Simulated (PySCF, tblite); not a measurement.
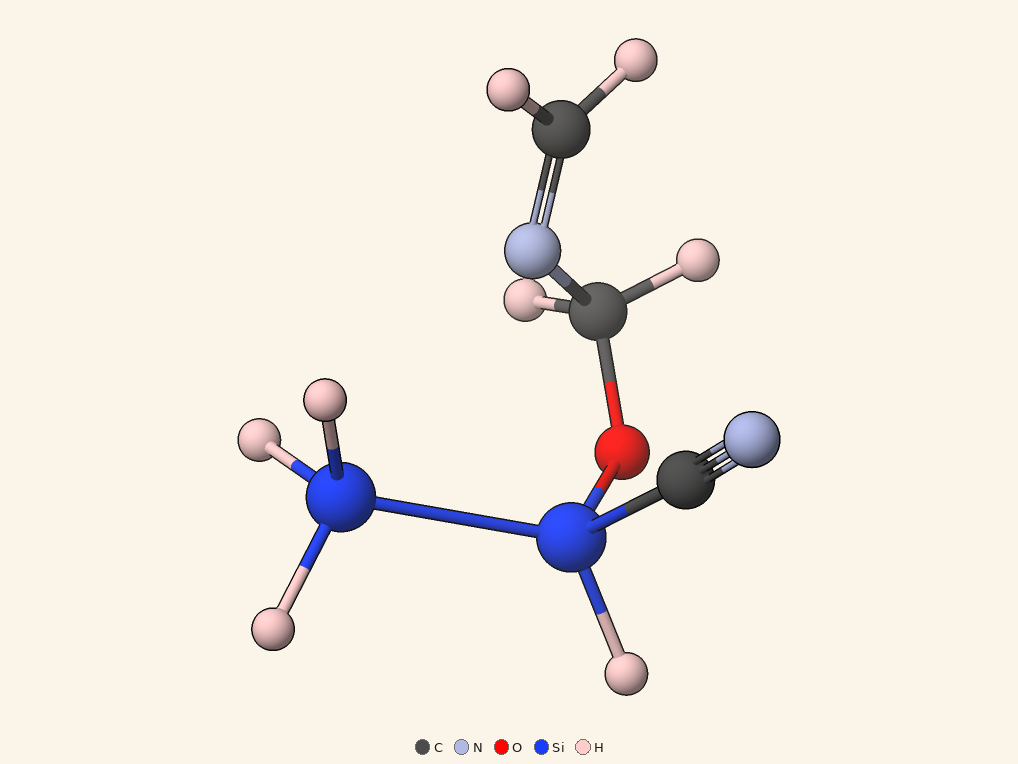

A ball-and-stick model of a molecule. Multiple sticks mark multiple bonds (one Kekulé form).

Computed geometry: GFN2-xTB optimisation. A GFN2-xTB frequency run at this geometry shows a minimum.

What is the molecular formula?

Answer. C₃H₈N₂OSi₂, 16 atoms: 3 carbon, 8 hydrogen, 2 nitrogen, 1 oxygen and 2 silicon.

Does it have rings?

Answer. It has no ring.

Count the bonded pairs by element.

Answer. 4 C–H, 4 Si–H, 3 C–N, 1 C–O, 1 O–Si, 1 Si–Si, 1 C–Si.

Which point group does it belong to?

Answer. C1.

More results for the same structure follow; atom numbers are the same in all pictures, views and colours differ.

Geometry

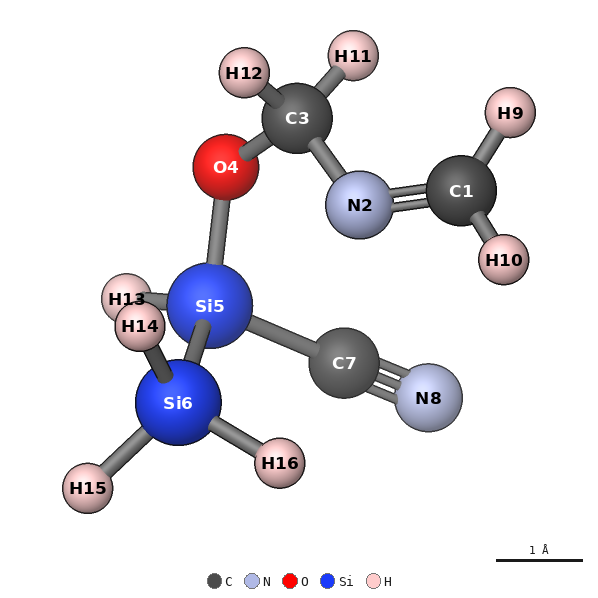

Atoms carry their numbers in the input. A GFN2-xTB frequency run at this geometry shows a minimum.

Estimate the angles C1–N2–C3, N2–C1–H9, N2–C1–H10, N2–C3–O4, N2–C3–H12, C3–O4–Si5, O4–C3–H11, O4–C3–H12, O4–Si5–C7, O4–Si5–H13, Si5–Si6–H15, Si5–C7–N8.

```csv
angle,degrees
C1–N2–C3,121.8
N2–C1–H9,124.3
N2–C1–H10,118.2
N2–C3–O4,110.3
N2–C3–H12,107.6
C3–O4–Si5,123.9
O4–C3–H11,108.9
O4–C3–H12,108.6
O4–Si5–C7,107.7
O4–Si5–H13,96.3
Si5–Si6–H15,110.0
Si5–C7–N8,176.9
```

Charges

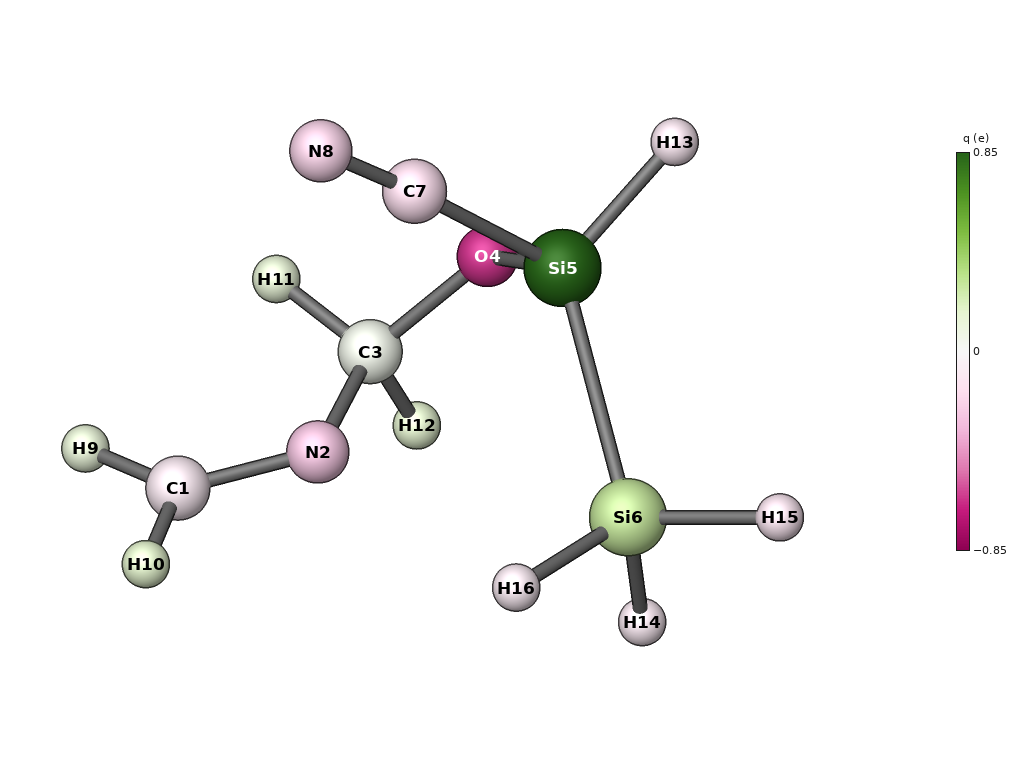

Atoms are coloured by their IAO charges. A GFN2-xTB frequency run at this geometry shows a minimum. Level of theory: PBE0/pcSseg-1, gas phase (PySCF 2.14.0).

Which atom carries the highest charge (most positive or least negative)?

Answer. Si5 (0.84 e).

And the lowest?

Answer. O4 (−0.63 e).

List the IAO charges.

```csv
atom,value (e)
C1,−0.09
N2,−0.26
C3,0.05
O4,−0.63
Si5,0.84
Si6,0.29
C7,−0.17
N8,−0.21
H9,0.12
H10,0.17
H11,0.13
H12,0.15
H13,−0.10
H14,−0.09
H15,−0.11
H16,−0.08
```

Electronic properties

A GFN2-xTB frequency run at this geometry shows a minimum. Level of theory: B3LYP/def2-SVPD, gas phase (PySCF 2.14.0). Excitations: vertical, linear response.

What is the LUMO energy (Kohn–Sham orbital)?

Answer. −1.73 eV.

Estimate the brightest of the 8 lowest singlets.

Answer. 6.53 eV.

What is the lowest vertical singlet excitation?

Answer. 4.74 eV.

Estimate the dipole moment.

Answer. 4.14 D.

NMR shielding

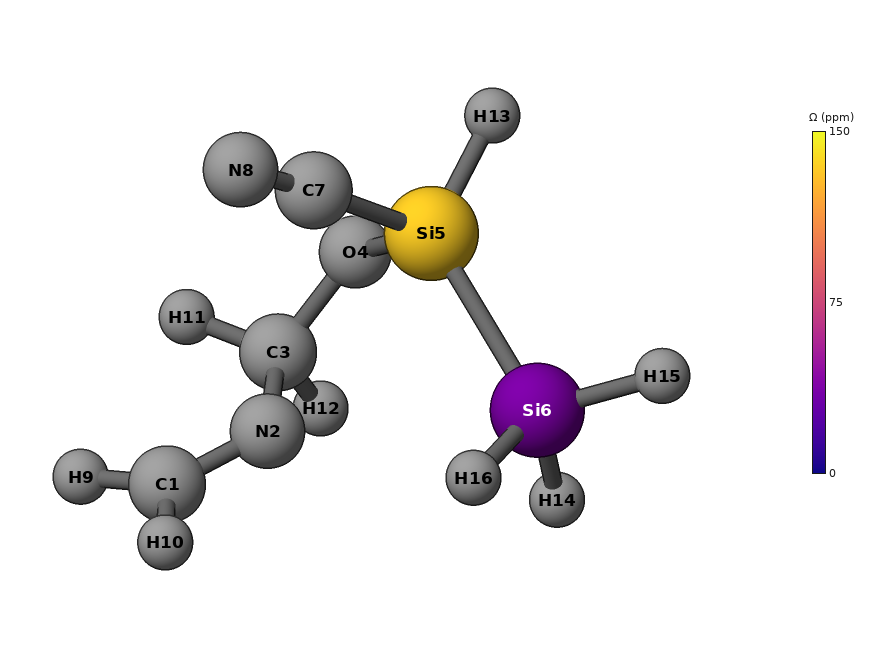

The Si atoms are coloured by the span of their shielding tensor. A GFN2-xTB frequency run at this geometry shows a minimum. Properties computed with GIAO PBE0/pcSseg-1 NMR shielding, non-relativistic, gas phase (PySCF 2.14.0). Principal shieldings σ11 ≤ σ22 ≤ σ33, span Ω = σ33 − σ11, skew κ = 3(σiso − σ22)/Ω.

Which Si atom has the most anisotropic shielding?

Answer. Si5, with a span of 135 ppm.

Give the shielding tensors of the Si atoms.

```json
{"atom": "Si5", "σ11": "323.0", "σ22": "404.9", "σ33": "457.7", "σiso": "395.2", "Ω": "134.7", "κ": "−0.22"}
{"atom": "Si6", "σ11": "440.4", "σ22": "464.2", "σ33": "478.0", "σiso": "460.9", "Ω": "37.6", "κ": "−0.27"}
```

Shieldings and span in ppm.

The geometry is semi-empirical. Around Si such bond lengths and angles can be off by a tenth of an ångström or more and by several degrees, and values that hang on the shape move with them.

Wall time of the runs with 16 atoms in the input: PBE0/pcSseg-1 NMR shielding in PySCF, 32 s; TDDFT B3LYP/def2-SVPD in PySCF, 67 s. They ran on one thread of Arm Neoverse V1. Each time covers all that its run computed. The hosts were shared, so the times are rough.
